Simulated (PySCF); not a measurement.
# Run report: C$_{2}$H$_{5}$F, spin–spin coupling calculation

The run: spin–spin coupling calculation of C$_{2}$H$_{5}$F, SMILES CCF. Method and program: B97-2/pcJ-2 indirect spin-spin coupling, non-relativistic, gas phase (PySCF 2.14.0).

The geometry comes from this level: PBE0-D3(BJ)/def2-TZVP. Figures and captions count atoms from 1; the log counts them from 0 in places.

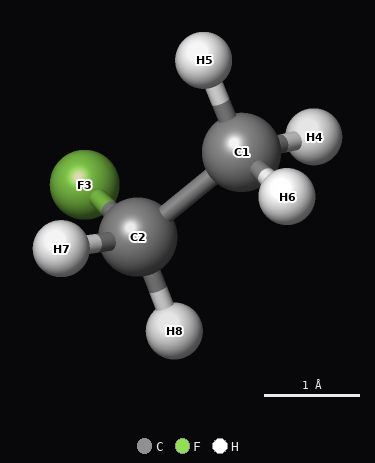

Figure 1. The structure as given in the input (ball-and-stick view, seen at a tilt; atoms are numbered from 1 in the order of the input).

## Key numbers

| quantity | value |
| --- | --- |
| outcome | converged |
| total energy | −179.085809 hartree |
| HOMO | −9.13 eV |
| LUMO | 0.91 eV |
| dipole moment | 1.92 D |
| hardware | 1 CPU thread, shared host |
| wall time | 38 s |
| peak memory | 1 GiB |

## Input file
```
{"job": {"kind": "j", "xc": "B97-2", "basis": "pcJ-2", "full": true}, "charge": 0, "multiplicity": 1}
C     -0.570425     0.096817    -0.485941
C      0.596216    -0.179003     0.421147
F      1.143727     1.013099     0.868725
H     -1.320404     0.702057     0.026857
H     -0.251196     0.628491    -1.384068
H     -1.036656    -0.843881    -0.789263
H      1.388856    -0.727828    -0.096054
H      0.291084    -0.750304     1.303046
```

The first line tells a small driver script what to run in PySCF; the rest is the geometry in Å.

Launch command:
```bash
OMP_NUM_THREADS=1 python <driver script> task.json out
```

## What the program printed
```
coarse grid: 6360 points
cycle   1  E = -179.0439369952  dE =  8.898e-02  |g| = 5.196e-01  |ddm| = 1.565e+00
cycle   2  E = -179.0013287288  dE =  4.261e-02  |g| = 7.646e-01  |ddm| = 6.806e-01
cycle   3  E = -179.0889015074  dE = -8.757e-02  |g| = 6.689e-02  |ddm| = 4.239e-01
cycle   4  E = -179.0896085417  dE = -7.070e-04  |g| = 2.896e-02  |ddm| = 3.958e-02
cycle   5  E = -179.0897875588  dE = -1.790e-04  |g| = 3.340e-03  |ddm| = 1.508e-02
cycle   6  E = -179.0897894130  dE = -1.854e-06  |g| = 3.153e-04  |ddm| = 1.874e-03
final grid: 60880 points
cycle   7  E = -179.0858038480  dE = -1.204e-04  |g| = 6.317e-03  |ddm| = 2.700e-02
cycle   8  E = -179.0858004164  dE =  3.432e-06  |g| = 7.677e-03  |ddm| = 6.208e-03
cycle   9  E = -179.0858087159  dE = -8.300e-06  |g| = 9.433e-04  |ddm| = 3.938e-03
cycle  10  E = -179.0858088127  dE = -9.681e-08  |g| = 4.383e-04  |ddm| = 5.133e-04
cycle  11  E = -179.0858088568  dE = -4.401e-08  |g| = 3.161e-05  |ddm| = 2.215e-04
cycle  12  E = -179.0858088569  dE = -1.655e-10  |g| = 4.783e-06  |ddm| = 1.835e-05
```

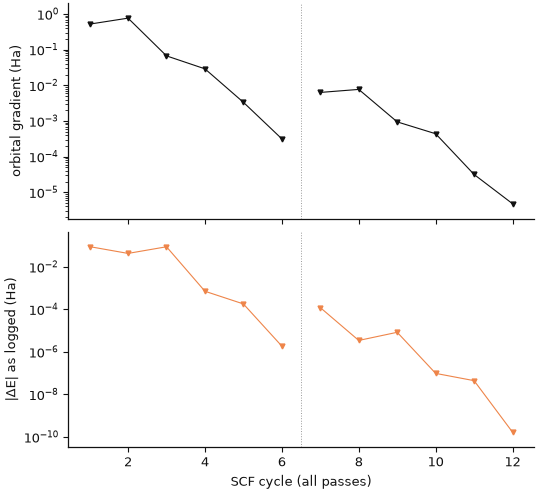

Figure 2. Convergence of the self-consistent field: orbital gradient and size of the energy change against the SCF cycle. The dotted line marks the change from a coarse to the final integration grid. The first 6 cycles use a coarse grid, the final grid takes over at cycle 7, and the field converges after 12 cycles in all.

```
converged SCF energy = -179.0858088569

Indirect spin-spin couplings (Hz)
  i      j    bonds     total        FC       PSO       DSO        SD
  0 C    1 C    1     36.084    35.851    -0.946     0.189     0.989
  0 C    2 F    2     18.920    19.158    -1.109    -0.171     1.042
  0 C    3 H    1    120.605   118.656     1.181     0.607     0.160
  0 C    4 H    1    120.931   118.974     1.191     0.602     0.163
  0 C    5 H    1    114.097   112.019     1.355     0.577     0.145
  0 C    6 H    2     -0.725    -0.623     0.137    -0.279     0.040
  0 C    7 H    2     -0.730    -0.620     0.130    -0.277     0.037
  1 C    2 F    1   -215.310  -266.405    28.409     0.573    22.114
  1 C    3 H    2     -6.537    -6.475     0.054    -0.189     0.073
  1 C    4 H    2     -6.196    -6.094     0.027    -0.194     0.065
  1 C    5 H    2      2.650     2.496     0.190    -0.155     0.119
  1 C    6 H    1    138.827   138.035    -0.311     0.909     0.195
  1 C    7 H    1    138.879   138.084    -0.309     0.909     0.194
  2 F    3 H    3     11.561    10.639     1.805    -0.435    -0.448
  2 F    4 H    3      7.079     6.051     1.946    -0.578    -0.340
  2 F    5 H    3     52.968    54.498     0.859    -2.244    -0.145
  2 F    6 H    2     47.871    41.682    11.070    -1.495    -3.385
  2 F    7 H    2     47.698    41.555    11.026    -1.499    -3.385
  3 H    4 H    2    -10.851   -11.529     3.016    -2.711     0.373
  3 H    5 H    2    -13.202   -13.871     3.072    -2.774     0.370
  3 H    6 H    3     13.893    13.939     3.025    -3.093     0.022
  3 H    7 H    3      4.669     4.626     0.710    -0.743     0.076
  4 H    5 H    2    -12.845   -13.515     3.091    -2.790     0.369
  4 H    6 H    3      5.914     5.849     0.561    -0.592     0.096
  4 H    7 H    3     14.266    14.320     3.012    -3.083     0.019
  5 H    6 H    3      1.266     1.205     0.786    -0.787     0.063
  5 H    7 H    3      2.101     2.010     0.599    -0.596     0.088
  6 H    7 H    2     -8.649    -9.256     2.525    -2.413     0.494
```

Hardware used: one thread of Arm Neoverse N1. The machine was shared with other jobs.
